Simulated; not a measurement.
## Electronic structure of C₂H₆F₂Ge (SMILES [CH3][Ge]([CH3])([F])[F]) in real space

```yaml
atoms:
  - { symbol: C, position_ang: [-2.5271, -0.3792, 1.6504] }
  - { symbol: C, position_ang: [0.5701, -1.5481, 1.0542] }
  - { symbol: F, position_ang: [-0.1687, 1.3551, 1.0130] }
  - { symbol: F, position_ang: [-1.1627, -0.2452, -1.0136] }
  - { symbol: Ge, position_ang: [-0.8308, -0.2464, 0.7135] }
  - { symbol: H, position_ang: [-3.0077, -1.3516, 1.4288] }
  - { symbol: H, position_ang: [-3.1938, 0.4391, 1.3183] }
  - { symbol: H, position_ang: [-2.3647, -0.2946, 2.7423] }
  - { symbol: H, position_ang: [1.4516, -1.3093, 0.4295] }
  - { symbol: H, position_ang: [0.8630, -1.5194, 2.1215] }
  - { symbol: H, position_ang: [0.2119, -2.5652, 0.8028] }
```

Geometry: PBE-D3(BJ)/def2-SVP.

Computed with an electronic-structure code, isolated molecule in a Gaussian basis; Kohn-Sham density functional theory, functional PBE0.

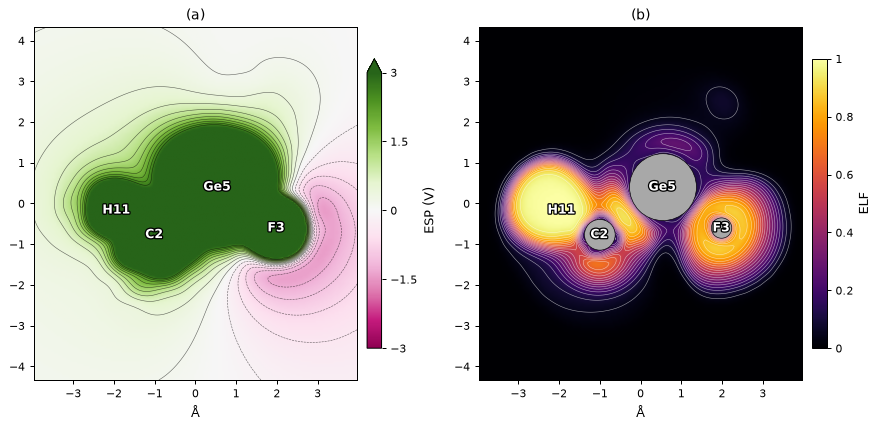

Figure 1. (a) molecular electrostatic potential; (b) electron localisation function on the plane of atoms Ge5, C2 and H11. Grey discs cover the atomic cores in the ELF map.

Read the bonding off the picture.

Answer.
- The section cuts through C, F, Ge and H sites.
- Ge–F (1.76 Å): the ELF peaks at about 0.80 in the valence shell of F, 0.5 Å from its nucleus, and is about 0.25 at the midpoint.
- C–Ge (1.94 Å): the ELF peaks at about 0.90 in the valence shell of C, 0.7 Å from its nucleus, and is about 0.75 at the midpoint.
- C–H (1.11 Å): the ELF climbs to about 1 towards the hydrogen, as it does in any bond to H: an ordinary covalent bond to hydrogen.
- The ELF also peaks beside F3, away from the bonds: lone-pair regions.
- In this plane, outside the dense part of the molecule, the potential is most negative (−1.4 V) near F3.

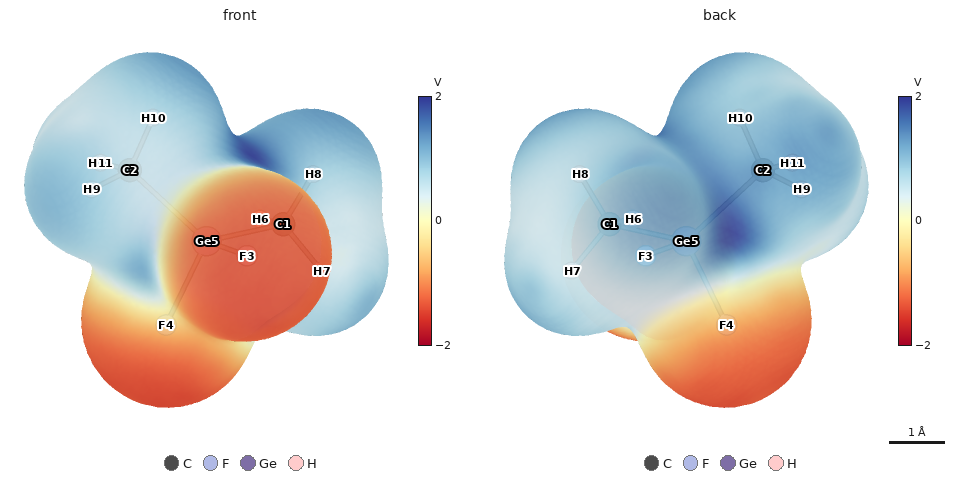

Figure 2. The electrostatic potential painted on the density surface at 0.002 e/bohr³, seen from the front and from behind; red is negative and blue positive.

Describe the electrostatic potential map.

Answer. The most negative region (about −1.4 V) lies over F3 and F4, the most positive (about +1.9 V) over Ge5.

How polar is the molecule by this calculation?

Answer. Its dipole moment is 3.71 D.

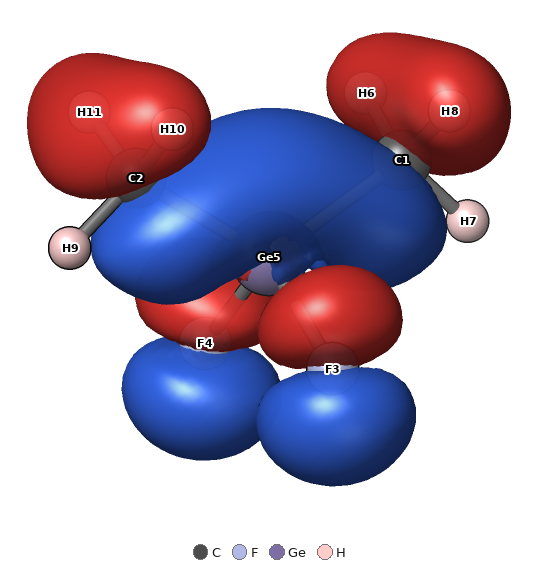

Figure 3. The HOMO−1 at ±0.08 Å⁻³ᐟ² (red and blue are the two phases), seen at a tilt.

Describe this orbital and give its energy.

Answer. Its weight (Hirshfeld) is mainly on F4 (about 25 %), F3 (about 25 %), Ge5 (about 15 %), C2 (about 15 %) and C1 (about 15 %). Its energy is −10.58 eV.

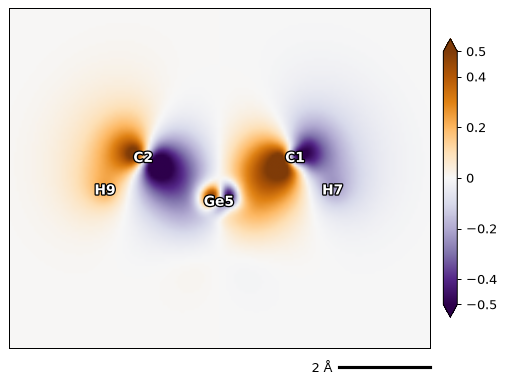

Figure 4. The HOMO on the plane of atoms C1, Ge5 and C2 (values in Å⁻³ᐟ²; the overall sign is arbitrary).

Describe this orbital and give its energy.

Answer. Its weight (Hirshfeld) is mainly on C1 (about 25 %), C2 (about 25 %), Ge5 (about 20 %), F3 (about 10 %) and F4 (about 10 %). Its energy is −9.13 eV.

Cost: the run behind this (11 atoms in its input) took 6.3 s of wall time on 2 threads of Arm Neoverse V2. Command: `dft run input.yaml --threads 2 --pin off --max-ram 4350MiB --events-out events.jsonl --progress --plain --runs-dir runs`. The host was shared with other jobs. The program was a development build.
